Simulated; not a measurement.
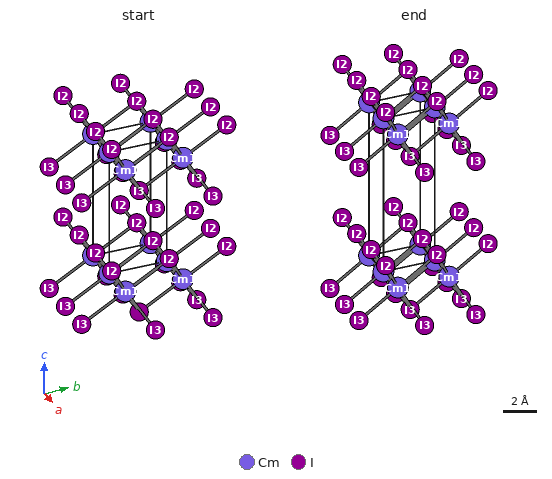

The structure of crystalline CmI₂ (built on the CdI2 type) (coarse preliminary run) before (left) and after (right) a relaxation, at one scale.

Style: ball-and-stick. Shown: the cell of the calculation, repeated 2 × 1 × 1 with one cell outlined, slightly off an axis.

These are results of DFT PBEsol, scalar-relativistic, plane waves, PAW, not measurements. (plane-wave cutoff 420 eV; k-point mesh 6 × 6 × 4; occupations gaussian; smearing width 0.05 eV; collinear spin; cell relaxed at fixed volume; force threshold 0.04 eV/Å; at most 40 steps)

> Summarise the run.

Over 7 accepted moves (9 points after the start) the energy falls by 0.469 eV per cell of the calculation. The largest force component goes from 0.73 to 0.012 eV/Å. Pressure: −3.85 GPa at the start and −0.19 GPa at the end. At 2 points the geometry stayed and the basis and grid were re-selected for the new cell (energy shift of 23.3 meV per cell of the calculation at most each time). The largest moves relative to the cell, 0.48 Å, are those of I2 and I3. I2 goes along −c. Cm stays in place. The drawn cell changes at constant volume: a = b 4.703 → 4.189 Å (−10.9 %), c 7.588 → 9.564 Å (+26.0 %). Among the contacts that change: Cm1–I2 3.321 → 3.096 Å. Bond angles that change, for instance: I2–Cm1–I2 90.2° → 85.1°, I2–Cm1–I3 89.8° → 94.9°, Cm1–I2–Cm1 90.2° → 85.1°. The space group stays P-3m1 (No. 164). The run may lie on a higher electronic state than the lowest, so the end point isn't shown to be the ground-state structure.

Timing: the PBEsol fixed-volume relaxation behind this (3 atoms in its input) needed 69 s on 4 threads (processor not recorded). The program was a development build.
